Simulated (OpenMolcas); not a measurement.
**Single-point calculation of SiH₃Cl (charge +1) (part 1 of 3)**

The run: single-point calculation of SiH₃Cl, charge +1, multiplicity 2. Method and program: MRCI/STO-3G (OpenMolcas 26.06).

The geometry is that of the parent species in another charge or spin state. The geometry comes from this level: PBE0-D4/def2-TZVP.

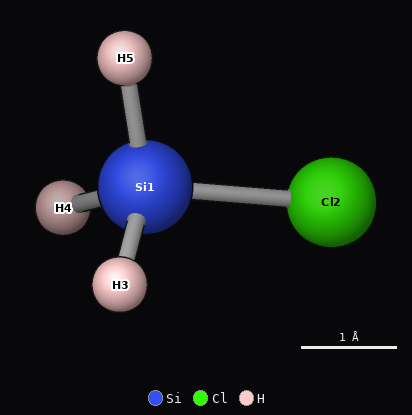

Figure 1. The structure as given in the input (ball-and-stick view, seen at a tilt; atoms are numbered from 1 in the order of the input). Bond lengths as drawn: Cl–Si 2.05 Å and H–Si 1.48 Å.

**Input**
```
* ClH3Si MRCI

&GATEWAY
  BasLib
  $CurrDir
  Coord
  5
  angstrom
  Si      -0.112000       0.018600      -0.030900
  Cl       1.838300      -0.513500       0.329900
  H       -0.950900      -0.488300       1.079100
  H       -0.534700      -0.585700      -1.314900
  H       -0.190800       1.495400      -0.104700
  Basis
  STO-3G
  Group
  NoSym

&SEWARD

&RASSCF
  FileOrb
  $CurrDir/step2.RasOrb
  Spin
  2
  Nactel
  3 0 0
  Inactive
  15
  Ras2
  3
  OrbListing
  Nothing

&MOTRA
  LumOrb
  Frozen
  10

&GUGA
  Electrons
  13
  Spin
  2
  Inactive
  5
  Active
  3
  CIAll
  1

&MRCI
  SDCI
```

Launch command:
```bash
export MOLCAS_MEM=1860
pymolcas step5.inp > step5.log
```

**Output**
```
--- Start Module: gateway ---

                                              &GATEWAY

                       available to each process: 1.9 GB of memory, 1 thread

 Basis Set     1 Label: SI.STO-3G
 Basis set is read from library:.
 basistype.tbl is not found

 Basis Set     2 Label: CL.STO-3G
 Basis set is read from library:.
 basistype.tbl is not found

 Basis Set     3 Label: H.STO-3G
 Basis set is read from library:.
 basistype.tbl is not found

++    Symmetry information:
      ---------------------

                    Character Table for C1

                             E
                    a        1  x, y, xy, Rz, z, xz, Ry, yz, Rx, I
--

++    Basis set information:
      ----------------------

      Basis set label: SI.STO-3G.........

      Electronic valence basis set:
      ------------------
      Associated Effective Charge  14.000000 au
      Associated Actual Charge     14.000000 au
      Nuclear Model: Point charge

      Shell  nPrim  nBasis  Cartesian Spherical Contaminant
         s       9       3        X
         p       6       2        X

      Basis set label: CL.STO-3G.........

      Electronic valence basis set:
      ------------------
      Associated Effective Charge  17.000000 au
      Associated Actual Charge     17.000000 au
      Nuclear Model: Point charge

      Shell  nPrim  nBasis  Cartesian Spherical Contaminant
         s       9       3        X
         p       6       2        X

      Basis set label: H.STO-3G.........

      Electronic valence basis set:
      ------------------
      Associated Effective Charge   1.000000 au
      Associated Actual Charge      1.000000 au
      Nuclear Model: Point charge

      Shell  nPrim  nBasis  Cartesian Spherical Contaminant
         s       3       1        X
--

++    Molecular structure info:
      -------------------------

                    ************************************************
                    **** Cartesian Coordinates / bohr, angstrom ****
                    ************************************************

     Center  Label                x              y              z                     x              y              z
        1      SI1             -0.211649       0.035149      -0.058393             -0.112000       0.018600      -0.030900
        2      CL2              3.473884      -0.970374       0.623421              1.838300      -0.513500       0.329900
        3      H3              -1.796941      -0.922753       2.039203             -0.950900      -0.488300       1.079100
        4      H4              -1.010437      -1.106813      -2.484801             -0.534700      -0.585700      -1.314900
        5      H5              -0.360560       2.825896      -0.197854             -0.190800       1.495400      -0.104700

                    ***************************************
                    *    InterNuclear Distances / bohr    *
                    ***************************************

               1 SI1           2 CL2           3 H3            4 H4            5 H5
    1 SI1      0.000000
    2 CL2      3.880605        0.000000
    3 H3       2.798327        5.457865        0.000000
    4 H4       2.798141        5.457910        4.595550        0.000000
    5 H5       2.798195        5.457941        4.595649        4.595505        0.000000

                    *******************************************
                    *    InterNuclear Distances / angstrom    *
                    *******************************************

               1 SI1           2 CL2           3 H3            4 H4            5 H5
    1 SI1      0.000000
    2 CL2      2.053528        0.000000
    3 H3       1.480811        2.888178        0.000000
    4 H4       1.480713        2.888202        2.431860        0.000000
    5 H5       1.480741        2.888218        2.431913        2.431836        0.000000

                    **************************************
                    *    Valence Bond Angles / degree    *
                    **************************************
                          Atom centers                 Phi
                      3 H3       1 SI1      4 H4       110.40
                      3 H3       1 SI1      5 H5       110.40
                      4 H4       1 SI1      5 H5       110.40
--

            Nuclear Potential Energy             86.33721820 au

--- Stop Module: gateway /rc=_RC_ALL_IS_WELL_ ---

--- Start Module: seward ---

                                              &SEWARD

                       available to each process: 1.9 GB of memory, 1 thread

               SEWARD will generate:
                  Multipole Moment integrals up to order  2
                  Kinetic Energy integrals
                  Nuclear Attraction integrals (point charge)
                  One-Electron Hamiltonian integrals
                  Velocity integrals
                  Orbital angular momentum around (  1.7033  -0.4873   0.2959 )
                  Velocity quadrupole around (  1.7033  -0.4873   0.2959 )
                  Two-Electron Repulsion integrals

                   Integrals are discarded if absolute value <: 1.00E-14
                   Integral cutoff threshold is set to       <: 1.00E-16

            Nuclear Potential Energy             86.33721820 au

      Basis set specifications :
      Symmetry species         a
      Basis functions           21

--- Stop Module: seward /rc=_RC_ALL_IS_WELL_ ---

--- Start Module: rasscf ---

                                              &RASSCF

                       available to each process: 1.9 GB of memory, 1 thread

      Header of the ONEINT file:
      --------------------------

      OrdInt status: non-squared

      Cartesian coordinates in angstrom:
      -----------------------------------------------------
      No.  Label        X            Y            Z
      -----------------------------------------------------
       1   SI1       -0.11200000   0.01860000  -0.03090000
       2   CL2        1.83830000  -0.51350000   0.32990000
       3   H3        -0.95090000  -0.48830000   1.07910000
       4   H4        -0.53470000  -0.58570000  -1.31490000
       5   H5        -0.19080000   1.49540000  -0.10470000
      -----------------------------------------------------
      Nuclear repulsion energy =   86.33721820

++    Wave function specifications:
      -----------------------------

      Number of closed shell electrons          30
      Number of electrons in active shells       3
      Max number of holes in RAS1 space          0
      Max nr of electrons in RAS3 space          0
      Number of inactive orbitals               15
      Number of active orbitals                  3
      Number of secondary orbitals               3
      Spin quantum number                      0.5
      State symmetry                             1
--

++    Orbital specifications:
      -----------------------

      Symmetry species                           1
                                                 a
      Frozen orbitals                            0
      Inactive orbitals                         15
      Active orbitals                            3
      RAS1 orbitals                              0
      RAS2 orbitals                              3
      RAS3 orbitals                              0
      Secondary orbitals                         3
      Deleted orbitals                           0
      Number of basis functions                 21
--

++    CI expansion specifications:
      ----------------------------

      Number of CSFs                             8
      Number of determinants                     9
      Number of root(s) required                 1
      Root chosen for geometry opt.              1
      CI root used                               1

      highest root included in the CI            1
      max. size of the explicit Hamiltonian      8
--

++    Optimization specifications:
      ----------------------------

      RASSCF algorithm: Conventional
      Maximum number of macro iterations       200
      Maximum number of SX iterations          100
      Threshold for RASSCF energy            1.000E-08
      Threshold for max MO rotation          1.000E-01
      Threshold for max BLB element          1.000E-04
      Level shift parameter                  5.000E-01
      Make Quasi-Newton update
--

      The MO-coefficients are taken from the file:
      step2.RasOrb
      Title: RASSCF average (pseudo-natural) orbitals

      Total molecular charge    1.00

      ************************************************************************************************************************
      *                                            Wave function control section                                             *
      ************************************************************************************************************************

                                         RASSCF iterations: Energy and convergence statistics
                                         ----------------------------------------------------

          iter iter root      energy       change     param      element    value   shift minimum  type update hh:mm:ss
 Nr of preliminary CI iterations:   1
        1   1    3    1  -741.64539114    0.00E+00  -2.03E-05   15  19 1  5.31E-06   0.40   0.00    SX    NO    0:00:00
        2   1    3    1  -741.64539114   -1.86E-10  -1.16E-05   15  19 1  3.29E-06   0.40   0.00    SX    NO    0:00:00
        3   1    3    1  -741.64539114   -5.18E-11  -6.94E-06   15  19 1  2.03E-06   0.40   0.00    SX    NO    0:00:00
        4   1    2    1  -741.64539114   -2.03E-11   4.18E-06   15  19 1  1.25E-06   0.40   0.00    SX    NO    0:00:00
      Convergence after  4 iterations
        5   1    2    1  -741.64539114   -6.25E-12   4.18E-06   15  19 1  7.50E-07   0.40   0.00    SX    NO    0:00:00

      ************************************************************************************************************************
                                                      Wave function printout:
                       occupation of active orbitals, and spin coupling of open shells (u,d: Spin up or down)
      ************************************************************************************************************************

      Note: transformation to natural orbitals
      has been made, which may change the order of the CSFs.

      printout of CI-coefficients larger than  0.05 for root  1
      energy=    -741.645391
      conf/sym  111     Coeff  Weight
             1  2u0  -0.99253 0.98511
             8  0u2  -0.10974 0.01204

      Natural orbitals and occupation numbers for root  1
      sym 1:   1.971946   1.000373   0.027681

      ************************************************************************************************************************
      *                                                    Final results                                                     *
      ************************************************************************************************************************

++    Final optimization conditions:
      ------------------------------

      Average CI energy                            -741.64539114
      RASSCF energy for state  1                   -741.64539114
      Super-CI energy                                -0.00000000
      RASSCF energy change                           -0.00000000
      Max change in MO coefficients               2.999E-06
      Max non-diagonal density matrix element     4.181E-06
      Maximum BLB matrix element                  7.496E-07
      (orbital pair  15,  19 in symmetry   1)
      Norm of electronic gradient            1.226E-06
--

      Final state energy(ies):
      ------------------------

::    RASSCF root number  1 Total energy:   -741.64539114
      Von Neumann Entropy (Root   1) =  0.60547

      Mulliken population analysis for root number:  1
      -----------------------------------------------

++    Molecular charges:
      ------------------

      Mulliken charges per centre
      ---------------------------

                SI1     CL2     H3      H4      H5
      Total   13.2287 16.7060  1.0100  1.0277  1.0277

      N-E      0.7713  0.2940 -0.0100 -0.0277 -0.0277

      Total electronic charge=   33.000000

      Total            charge=    1.000000
--

      Expectation values of various properties for root number:  1
      -----------------------------------------------------------

++    Molecular properties:
      ---------------------

      Charge (e):
                      =    1.0000
      Dipole Moment (debye):
      Origin of the operator (angstrom)=    0.9013   -0.2579    0.1566
                   X= -1.3644E+00               Y=  2.9883E-01               Z= -1.2605E-01           Total=  1.4025E+00
      Center of Charge (angstrom)
                     X=    0.61726617               Y=   -0.19565467               Z=    0.13032266
      Quadrupole Moment (debye*angstrom):
      Origin of the operator (angstrom)=    0.9013   -0.2579    0.1566
                  XX= -1.8676E+01              XY= -8.4442E-01              XZ=  1.5188E-01              YY= -2.2622E+01
                  YZ= -8.4181E-01              ZZ= -2.1847E+01
      In traceless form (debye*angstrom)
                  XX=  3.5586E+00              XY= -1.2666E+00              XZ=  2.2782E-01              YY= -2.3605E+00
                  YZ= -1.2627E+00              ZZ= -1.1981E+00
--

      Mulliken spin population analysis for root number:  1
      ---------------------------------------------------

++    Molecular charges:
      ------------------

      Mulliken spin population per centre
      ---------------------------

                SI1     CL2     H3      H4      H5
      Total   -0.0228  0.9478  0.0624  0.0063  0.0063

      Total electronic spin=    1.000000
--

      Average orbitals are written to the RASORB file
      Natural orbitals for root   1 are written to the RASORB.1 file
      Spin density orbitals for root   1 are written to the SPDORB.1 file

--- Stop Module: rasscf /rc=_RC_ALL_IS_WELL_ ---

--- Start Module: motra ---

                                               &MOTRA

                       available to each process: 1.9 GB of memory, 1 thread

      *** WARNING: Default frozen orbitals is overwritten by user input.
      *** Default values:   7

      Header of the integral files:

      Header of MO coefficients source file:
      * RASSCF average (pseudo-natural) orbitals

      Cartesian coordinates in angstrom:
      -----------------------------------------------------
      No.  Label        X            Y            Z
      -----------------------------------------------------
       1   SI1       -0.11200000   0.01860000  -0.03090000
       2   CL2        1.83830000  -0.51350000   0.32990000
       3   H3        -0.95090000  -0.48830000   1.07910000
       4   H4        -0.53470000  -0.58570000  -1.31490000
       5   H5        -0.19080000   1.49540000  -0.10470000
      -----------------------------------------------------
      Nuclear repulsion energy =   86.33721820

      Orbital specifications:
      -----------------------

      Symmetry species:              1
      Number of basis functions:    21
      Frozen orbitals:              10
      Deleted orbitals:              0
      Number of orbitals used:      11

       SYMMETRY  BASIS FUNCTIONS       ORBITALS      INTEGRALS   CPU(SEC)  I/O(SEC)
        1 1 1 1   21  21  21  21    11  11  11  11        2211       0.00      0.00

       TOTAL CPU TIME(SEC)    0.00TOTAL I/O TIME(SEC)    0.00

--- Stop Module: motra /rc=_RC_ALL_IS_WELL_ ---

--- Start Module: guga ---

                                               &GUGA

                       available to each process: 1.9 GB of memory, 1 thread

      ************************************************************************************************************************
      *                                                        Title:                                                        *
      *                                                 (No title was given)                                                 *
      ************************************************************************************************************************

      ALL SINGLE AND DOUBLE REPLACEMENTS

      NUMBER OF ELECTRONS IN CI        13
      TOTAL SPIN QUANTUM NUMBER      0.50
```

Timing: the OpenMolcas run behind this (5 atoms in its input) took 1.3 s (wall time) on one thread of Intel Xeon 6975P-C (Granite Rapids). The host was shared with other jobs.
